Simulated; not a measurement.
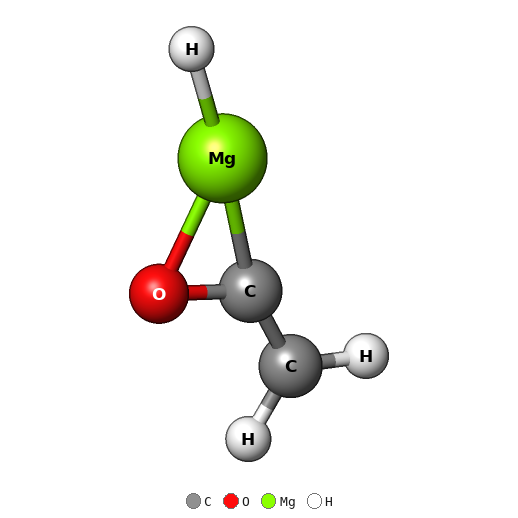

The structure as it stands in the input.

Input:

```yaml
crystal:
  periodic: [false, false, false]
  atoms:
    - {symbol: C, position_ang: [0.585992, -0.038813, 1.439093]}
    - {symbol: C, position_ang: [0.048366, 0.010003, 0.185221]}
    - {symbol: O, position_ang: [-1.123254, 0.589900, -0.165606]}
    - {symbol: Mg, position_ang: [-0.347721, -0.172635, -1.838142]}
    - {symbol: H, position_ang: [0.064551, 0.422381, 2.304629]}
    - {symbol: H, position_ang: [1.549546, -0.537765, 1.616706]}
    - {symbol: H, position_ang: [-0.777480, -0.273070, -3.541901]}
basis:
  gaussian: {orbitals: def2-TZVPD}
total_charge: -1
hamiltonian: {xc: pbe0, dispersion: d4}
relax: {f_tol: 0.005, max_steps: 200}
```

Command:

```sh
dft run in.yaml --threads 2 --pin off --events-out ev --progress --plain --max-ram 4352MiB
```

What the program printed (its end):

```
mean field -9607.92940061 eV, -353.0848929838 hartree, gradient 1.3e-5 eV, S^2 0.000000; 1 other end points of the search recorded, 0 dependent functions left out
the calculation of the forces begins
reference -9607.92944653 eV, -353.0848946716 hartree; 18, 18 occupied and 158, 158 virtual orbitals, 993 factors
Total energy: -9608.04759130 eV, -353.0892364116 hartree
Atom 0 at     0.583074    -0.040881     1.420503 Å, force     0.003626    -0.001567    -0.000439 eV/Å
Atom 1 at     0.069504    -0.003964     0.173473 Å, force    -0.002579    -0.000256    -0.000781 eV/Å
Atom 2 at    -1.102760     0.579977    -0.157185 Å, force     0.000555     0.001005     0.001440 eV/Å
Atom 3 at    -0.399208    -0.136581    -1.800376 Å, force     0.000730    -0.000418    -0.000262 eV/Å
Atom 4 at     0.059663     0.417676     2.266319 Å, force    -0.001407    -0.000042    -0.000964 eV/Å
Atom 5 at     1.532636    -0.529721     1.610735 Å, force    -0.000791     0.001221     0.000840 eV/Å
Atom 6 at    -0.742908    -0.286505    -3.513470 Å, force    -0.000135     0.000056     0.000166 eV/Å
Dipole moment:     0.008709    -0.020956    -0.080975 e Å
```

Timing: the PBE0-D4/def2-TZVPD run behind this (7 atoms in its input) needed 27 s (wall time) on 2 threads of Arm Neoverse V1. The host was shared, so the time is rough. The program was a development build.
